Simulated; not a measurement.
# Simulated STM of NCCN on Mg(0001), hcp site, part 2 of 3

Aim: Tersoff-Hamann images and vacuum spectra of NCCN on Mg(0001), hcp site.

Plane-wave DFT, PBE-D3(BJ), built-in PAW (the session's first sound run).

So far, work function, upper face (eV): step 2 (relaxing the slab) 4.49.

### 3. Images and spectra

This step: plane-wave DFT, PBE-D3(BJ), built-in PAW; Tersoff-Hamann images.

In the Tersoff-Hamann model the current follows the density of the states between the Fermi level and the bias, at the tip's place. That density is a faint tail, so the mesh is dense, empty bands are added and converged tightly, and narrow windows give the spectrum.

input.yaml

```yaml
crystal:
  lattice:
    - [9.63, 0.0, 0.0]
    - [4.815, 8.3398246384, 0.0]
    - [0.0, 0.0, 25.11304]
  atoms:
    - { symbol: Mg, position: [0.0, 0.0, 0.338469576] }
    - { symbol: Mg, position: [0.0, 0.33333333, 0.338469576] }
    - { symbol: Mg, position: [0.0, 0.66666667, 0.338469576] }
    - { symbol: Mg, position: [0.33333333, 0.0, 0.338469576] }
    - { symbol: Mg, position: [0.33333333, 0.33333333, 0.338469576] }
    - { symbol: Mg, position: [0.33333333, 0.66666667, 0.338469576] }
    - { symbol: Mg, position: [0.66666667, 0.0, 0.338469576] }
    - { symbol: Mg, position: [0.66666667, 0.33333333, 0.338469576] }
    - { symbol: Mg, position: [0.66666667, 0.66666667, 0.338469576] }
    - { symbol: Mg, position: [0.2226072996, 0.2226072996, 0.4387772608] }
    - { symbol: Mg, position: [0.2228690501, 0.5508267832, 0.443056342] }
    - { symbol: Mg, position: [0.2198609128, 0.8886760895, 0.4409729129] }
    - { symbol: Mg, position: [0.5508267832, 0.2228690501, 0.443056342] }
    - { symbol: Mg, position: [0.5560642615, 0.5560642615, 0.4413365282] }
    - { symbol: Mg, position: [0.5578006847, 0.8889133667, 0.4409048669] }
    - { symbol: Mg, position: [0.8886760895, 0.2198609128, 0.4409729129] }
    - { symbol: Mg, position: [0.8889133667, 0.5578006847, 0.4409048669] }
    - { symbol: Mg, position: [0.8920955126, 0.8920955126, 0.4424801647] }
    - { symbol: Mg, position: [0.0108740229, 0.0108740229, 0.5529797265] }
    - { symbol: Mg, position: [-0.0157285907, 0.3441813256, 0.5391254939] }
    - { symbol: Mg, position: [-0.0013855755, 0.6748623777, 0.5439564428] }
    - { symbol: Mg, position: [0.3441813256, -0.0157285907, 0.5391254939] }
    - { symbol: Mg, position: [0.3318313238, 0.3318313238, 0.5511725381] }
    - { symbol: Mg, position: [0.3343572438, 0.6612301599, 0.5431452237] }
    - { symbol: Mg, position: [0.6748623777, -0.0013855755, 0.5439564428] }
    - { symbol: Mg, position: [0.6612301599, 0.3343572438, 0.5431452237] }
    - { symbol: Mg, position: [0.666863196, 0.666863196, 0.5450338617] }
    - { symbol: "N", position: [0.326838027, 0.326838027, 0.6469487087] }
    - { symbol: C, position: [0.2589753351, 0.2589753351, 0.6310793542] }
    - { symbol: C, position: [0.2016328032, 0.2016328032, 0.5901527271] }
    - { symbol: "N", position: [0.1220857281, 0.1220857281, 0.5845549372] }
kpoints:
  mp_grid: { grid: [6, 6, 1] }
hamiltonian:
  xc: pbe
  dispersion: d3bj
scf:
  occupations: { method: fermi_dirac, width: 0.05 }
  convergence: { dr2_threshold: 1.0e-09 }
  n_extra_bands: 55
efield:
  axis: 3
  dipole_correction: true
  ramp_position: 0.97
  ramp_width: 0.06
output:
  band_densities:
    - { e_range: [-0.2, 0] }
    - { e_range: [-0.7, 0] }
    - { e_range: [-1.5, 0] }
    - { e_range: [0, 0.2] }
    - { e_range: [0, 0.7] }
    - { e_range: [0, 1.5] }
    - { e_range: [-2.0, -1.8] }
    - { e_range: [-1.8, -1.6] }
    - { e_range: [-1.6, -1.4] }
    - { e_range: [-1.4, -1.2] }
    - { e_range: [-1.2, -1.0] }
    - { e_range: [-1.0, -0.8] }
    - { e_range: [-0.8, -0.6] }
    - { e_range: [-0.6, -0.4] }
    - { e_range: [-0.4, -0.2] }
    - { e_range: [0.2, 0.4] }
    - { e_range: [0.4, 0.6] }
    - { e_range: [0.6, 0.8] }
    - { e_range: [0.8, 1.0] }
    - { e_range: [1.0, 1.2] }
    - { e_range: [1.2, 1.4] }
    - { e_range: [1.4, 1.6] }
    - { e_range: [1.6, 1.8] }
    - { e_range: [1.8, 2.0] }
  band_residual_tolerance: 0.0001
  dos: { projected: true, e_range: [-5, 4] }
  write_potential: true
  write_density: true
  volumetric_format: npy
```

Started as:

```
$ dft run input.yaml --threads 4 --pin off --max-ram 12288MiB --backend cpu --events-out ev --progress --plain --runs-dir out
```

Numbers of over 12 decimals in the logs are rounded to 6 here.

What it wrote:

```text
[...]
Crystal: 31 atoms, lattice volume = 2016.891 Å³
Basis set: ecut = 420 eV, 39329 PW (Γ)
Bands: 199, of which v1, the nominal top of the filled ones, is band 144 counted from 1 (143 counted from 0)
Symmetry: 2 space group operations
[...]
k-points: 13 of 36 (time reversal used)
[...]
SCF iter   1: F=—  HF=-53210.868537 eV  |F-HF|=—  |Δ(HF+E_count)|=         —  Δρ=2.73e-3  dr2=7.66e-1  ethr=1.77e-3  p=-0.374 e·Å  D=-3.36e-2 V/Å  ΔV_dip=0.84 eV  dr2_dipole=2.17e-1  V_vac-E_F(+/−)=4.56/3.72 eV  ⟨swp⟩=9.8  Hψ=13005  notcnv=0  defer=258
[...]
SCF iter  10: F=-53210.823479 eV  HF=-53210.823479 eV  |F-HF|=1.38e-10  |Δ(HF+E_count)|=   1.83e-9  Δρ=7.64e-8  dr2=1.90e-10  ethr=1.00e-12  p=-0.334 e·Å  D=-3.00e-2 V/Å  ΔV_dip=0.75 eV  dr2_dipole=5.28e-12  V_vac-E_F(+/−)=4.50/3.74 eV  ⟨swp⟩=27.1  Hψ=15432  notcnv=0
SCF 1 converged in 10 iterations: F = -53210.823479 eV  dr2 = 1.90e-10
[...]
SCF converged after 10 iterations
Free energy (F): -53210.823479 eV
[...]
Internal energy: -53210.696109 eV  (E = F + TS)
E sigma→0 (E₀):  -53210.759794 eV
Entropy (-TS):   -0.127370 eV (-4.109 meV/atom)
Fermi energy:    -0.890375 eV
Dipole field:    D = -0.029965 V/Å  (p = -0.333990 e·Å, saw-weighted, corrected)
Work function:   Φ+ = 4.4954 eV   Φ− = 3.7429 eV
[...]
--- Band table (eV; the first three rows and the last of 13) ---
  k-point 0: bands = [... 140 lower, -1.1414, -1.1303, -1.0801, -1.0130, -0.8055, -0.7093, -0.5951, -0.0400, ... 51 higher]
  k-point 1: bands = [... 140 lower, -1.2854, -1.1594, -0.9574, -0.8598, -0.7464, -0.4722, -0.3783, -0.1137, ... 51 higher]
  k-point 2: bands = [... 140 lower, -1.3447, -1.2163, -1.0513, -0.9129, -0.7500, -0.6340, -0.5987, -0.3951, ... 51 higher]
  k-point 12: bands = [... 140 lower, -1.1136, -1.1065, -1.0152, -0.9138, -0.7908, -0.7777, -0.6913, -0.3528, ... 51 higher]
--- Band densities, each state counted as filled ---
  window                                       electrons  max residual (eV)  cut levels
  e_range: [-0.2, 0]                            2.888889             2.7e-6           0
  e_range: [-0.7, 0]                            9.888889             2.7e-6           0
  e_range: [-1.5, 0]                           20.666667             2.7e-6           0
  e_range: [0, 0.2]                             3.166667             1.2e-5           0
  e_range: [0, 0.7]                             8.888889             2.9e-5           0
  e_range: [0, 1.5]                            21.222222             2.9e-5           0
  e_range: [-2, -1.8]                           2.000000             1.2e-6           0
  e_range: [-1.8, -1.6]                         2.777778             4.8e-7           0
  e_range: [-1.6, -1.4]                         1.388889             9.4e-7           0
  e_range: [-1.4, -1.2]                         2.555556             1.7e-6           0
  e_range: [-1.2, -1]                           3.055556             1.2e-6           0
  e_range: [-1, -0.8]                           2.555556             1.9e-6           0
  e_range: [-0.8, -0.6]                         2.666667             1.6e-6           0
  e_range: [-0.6, -0.4]                         2.833333             1.6e-6           0
  e_range: [-0.4, -0.2]                         3.111111             2.1e-6           0
  e_range: [0.2, 0.4]                           2.277778             1.3e-5           0
  e_range: [0.4, 0.6]                           3.000000             2.9e-5           0
  e_range: [0.6, 0.8]                           1.888889             1.8e-5           0
  e_range: [0.8, 1]                             3.666667             2.8e-5           0
  e_range: [1, 1.2]                             2.888889             2.6e-5           0
  e_range: [1.2, 1.4]                           2.277778             2.5e-5           0
  e_range: [1.4, 1.6]                           3.611111             2.7e-5           0
  e_range: [1.6, 1.8]                           2.944444             3.0e-5           0
  e_range: [1.8, 2]                             2.833333             3.3e-5           0
```

The job ended after 4.8 min (4 threads of Arm Neoverse V1, shared host; peak memory 9.6 GiB).

Numbers from this step:

```
energy at zero smearing        : -53210.7598 eV
work function, upper face      : 4.495 eV
work function, lower face      : 3.743 eV
dipole along the normal        : -0.3340 e·Å
decay constant at -0.2 V       : 1.191 Å⁻¹
decay constant at -0.7 V       : 1.211 Å⁻¹
decay constant at -1.5 V       : 1.249 Å⁻¹
decay constant at +0.2 V       : 1.193 Å⁻¹
decay constant at +0.7 V       : 1.187 Å⁻¹
decay constant at +1.5 V       : 1.138 Å⁻¹
step between the vacuum levels : 0.7525 eV
```

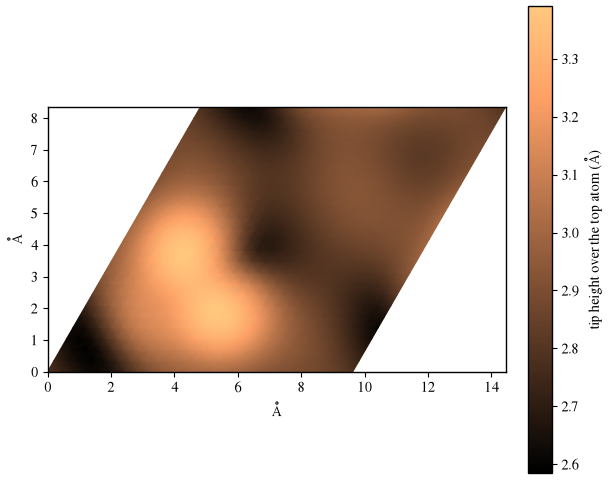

Tip height over the top atom over a1 and a2. Constant current at the density 5.770e-07 e/Å^3, sample bias +0.2 V. The cell is repeated, with its origin at the lower left corner.

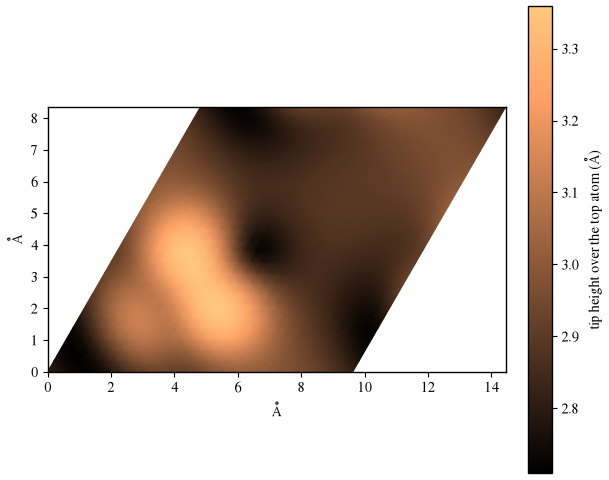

Tip height over the top atom over a1 and a2. Constant current at the density 2.077e-06 e/Å^3, sample bias +0.7 V. The cell is repeated, with its origin at the lower left corner.

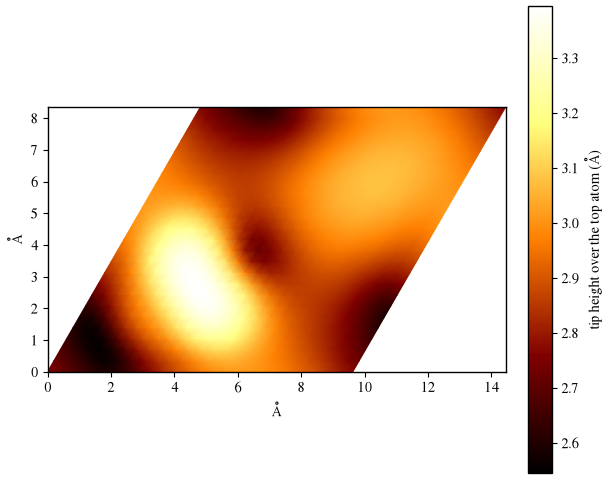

Tip height over the top atom over a1 and a2. Constant current at the density 1.727e-06 e/Å^3, sample bias -0.7 V. The cell is repeated, with its origin at the lower left corner.

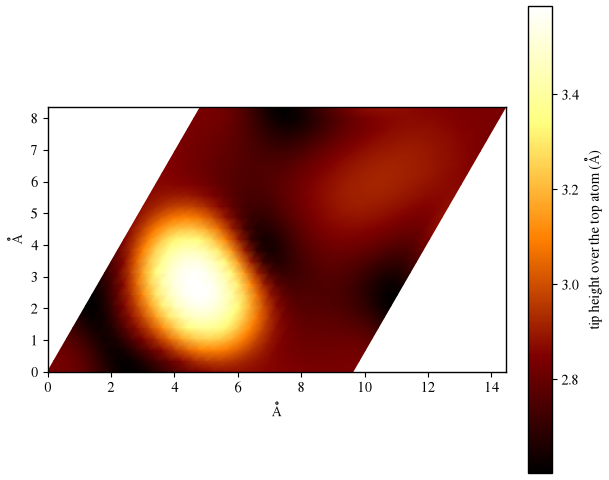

Tip height over the top atom over a1 and a2. Constant current at the density 2.906e-06 e/Å^3, sample bias -1.5 V. The cell is repeated, with its origin at the lower left corner.

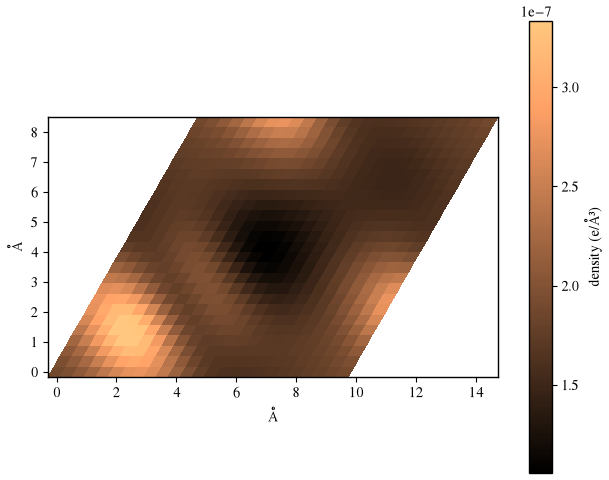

Density over a1 and a2. Constant height 4.5 Å over the top atom, sample bias +1.5 V. The cell is repeated, with its origin at the lower left corner.

The local density of states 4 A over the top atom by energy, zero at the Fermi level; values in e/(Å³ eV):

| energy (eV) | mean over the cell | over N (atom 28) | over C (atom 29) |
| --- | --- | --- | --- |
| -1.90 | 2.5e-8 | 1.9e-7 | 1.6e-7 |
| -1.70 | 4.7e-8 | 2.6e-7 | 2.6e-7 |
| -1.50 | 2.6e-8 | 1.8e-7 | 1.4e-7 |
| -1.30 | 8.1e-8 | 6.2e-7 | 4.3e-7 |
| -1.10 | 1.0e-7 | 7.6e-7 | 4.4e-7 |
| -0.90 | 1.4e-7 | 1.0e-6 | 5.8e-7 |
| -0.70 | 1.2e-7 | 6.3e-7 | 3.8e-7 |
| -0.50 | 2.1e-7 | 4.5e-7 | 3.3e-7 |
| -0.30 | 2.4e-7 | 2.8e-7 | 2.2e-7 |
| -0.10 | 2.5e-7 | 5.7e-7 | 3.5e-7 |
| 0.10 | 2.6e-7 | 4.9e-7 | 4.0e-7 |
| 0.30 | 2.8e-7 | 5.2e-7 | 3.3e-7 |
| 0.50 | 3.9e-7 | 6.6e-7 | 3.8e-7 |
| 0.70 | 1.6e-7 | 2.2e-7 | 2.4e-7 |
| 0.90 | 4.4e-7 | 5.6e-7 | 5.3e-7 |
| 1.10 | 5.1e-7 | 5.7e-7 | 7.3e-7 |
| 1.30 | 4.6e-7 | 3.6e-7 | 2.6e-7 |
| 1.50 | 7.5e-7 | 6.2e-7 | 6.9e-7 |
| 1.70 | 7.5e-7 | 6.5e-7 | 8.2e-7 |
| 1.90 | 3.5e-6 | 2.0e-6 | 2.0e-6 |

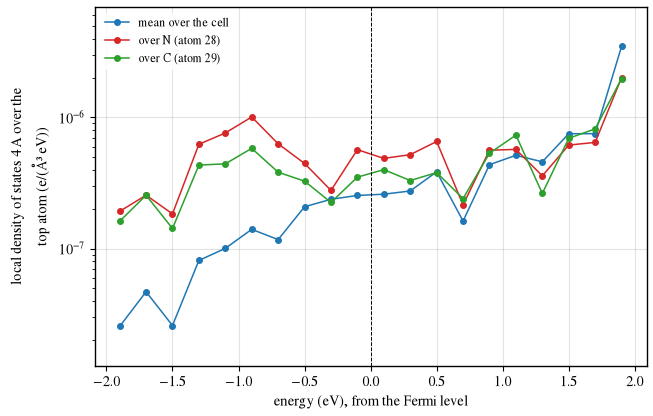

Local density of states 4 A over the top atom, plotted against energy.

States from -1.5 to 0 eV. Table of planar mean of the window's density by height over the top atom:

| height over the top atom (Å) | planar mean of the window's density (e/Å³) |
| --- | --- |
| 1.50 | 1.6e-4 |
| 1.75 | 7.9e-5 |
| 2.00 | 4.0e-5 |
| 2.25 | 2.1e-5 |
| 2.50 | 1.1e-5 |
| 2.75 | 5.5e-6 |
| 3.00 | 2.9e-6 |
| 3.25 | 1.5e-6 |
| 3.50 | 8.1e-7 |
| 3.75 | 4.3e-7 |
| 4.00 | 2.3e-7 |
| 4.25 | 1.2e-7 |
| 4.50 | 6.7e-8 |
| 4.75 | 3.6e-8 |
| 5.00 | 2.0e-8 |
| 5.25 | 1.1e-8 |
| 5.50 | 5.7e-9 |
| 5.75 | 3.0e-9 |
| 6.00 | 1.6e-9 |
| 6.25 | 8.0e-10 |
| 6.50 | 3.7e-10 |
| 6.75 | 1.5e-10 |
| 7.00 | 5.9e-11 |

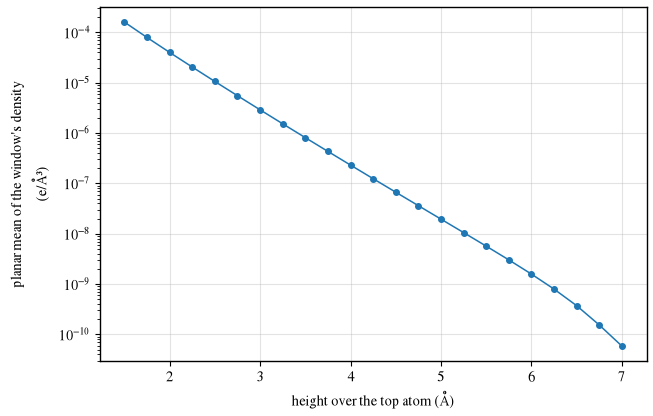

Planar mean of the window's density against height over the top atom.

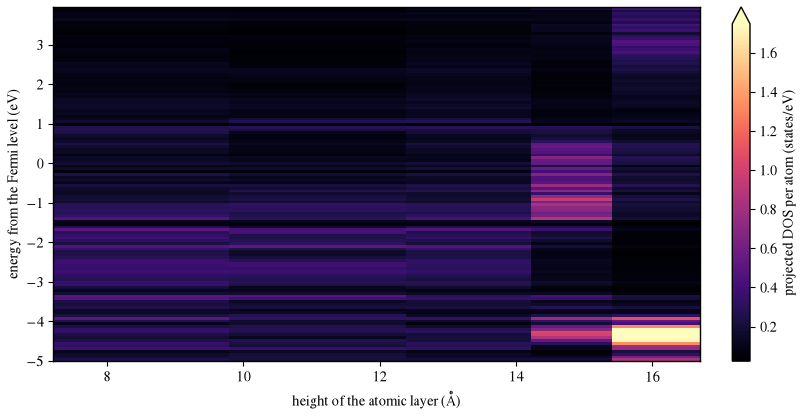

Projected DOS per atom over height of the atomic layer and energy from the Fermi level. Layers: Mg9 Mg9 Mg9 CN CN from below.

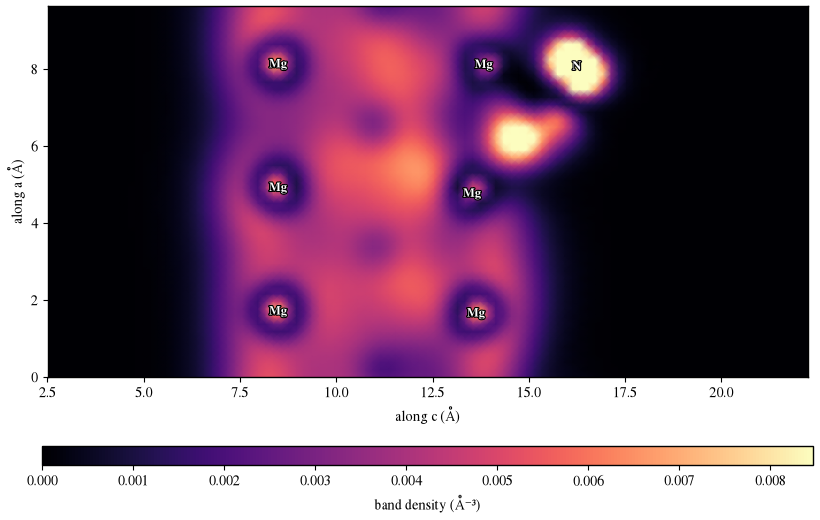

Band density in the ca plane at fractional y = 0.327, with atoms of Mg and N within 0.2 Å of it. The map starts off the cell's origin, so that atoms lie inside it. The far vacuum is left out of the map.

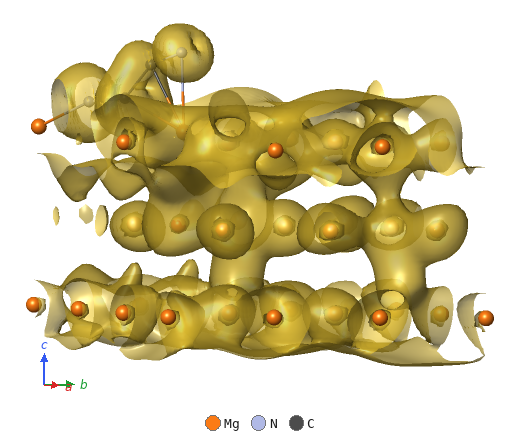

Surface of band density = 0.0035 Å⁻³, which holds about 70 % of the integral of its size. Bonds to atoms that aren't drawn are left out.

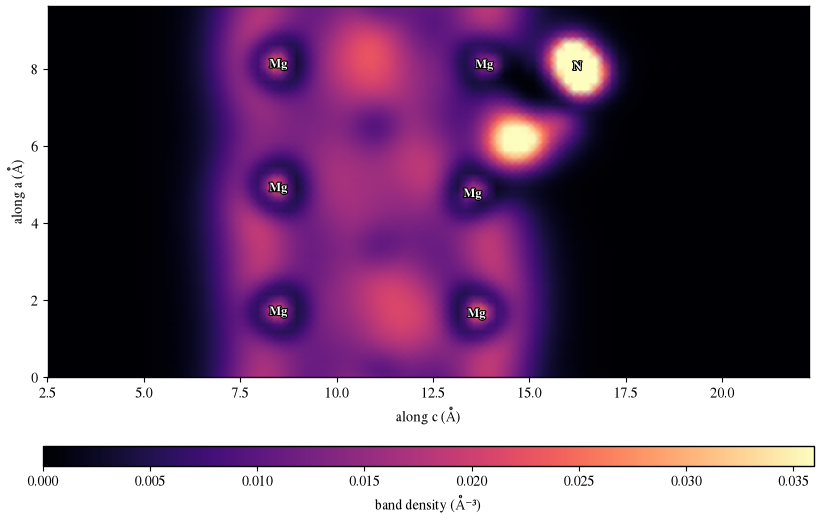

Band density in the ca plane at fractional y = 0.327, with atoms of Mg and N within 0.2 Å of it. The map starts off the cell's origin, so that atoms lie inside it. The far vacuum is left out of the map.

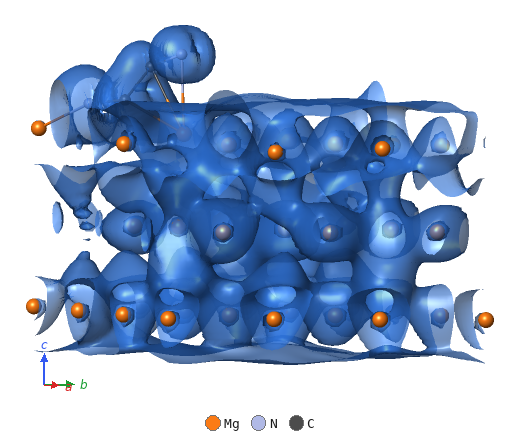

Surface of band density = 0.012 Å⁻³, which holds about 70 % of the integral of its size. Bonds to atoms that aren't drawn are left out.

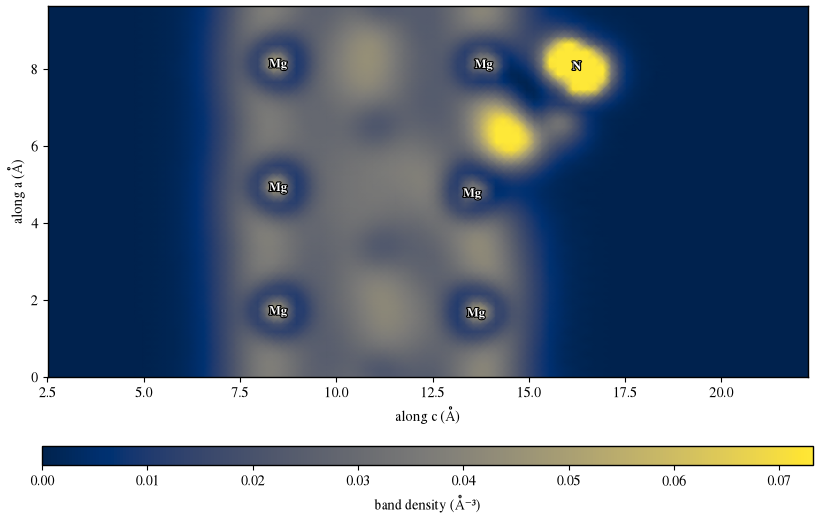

Band density in the ca plane at fractional y = 0.327, with atoms of Mg and N within 0.2 Å of it. The map starts off the cell's origin, so that atoms lie inside it. The far vacuum is left out of the map.

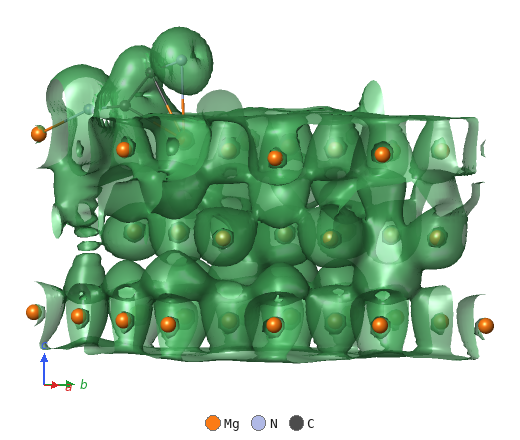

Surface of band density = 0.025 Å⁻³, which holds about 70 % of the integral of its size. Bonds to atoms that aren't drawn are left out.

By hand: a state at energy E under a flat barrier decays with κ = 0.512 √(barrier in eV) Å⁻¹. For the window at +0.2 V the mean barrier is 4.50 − (+0.10) = 4.40 eV, so κ = 1.07 Å⁻¹ for states at the zone centre; the fit gives 1.19 Å⁻¹. It is larger, as for states with momentum along the surface, which decay faster.

Over the biases and setpoints the corrugation runs from 0.35 to 1.0 Å.

(Continued in part 3 of 3.)

[Logs are printed without paths, hosts, clocks, repeated set-up lines and the standing remarks that a program may print on its own settings, such as how far it seeks lower states.]

[Hosts, paths, dates, database ids (printed as entryN), source tags and the programs' standing remarks are cut or masked in the printed files.]
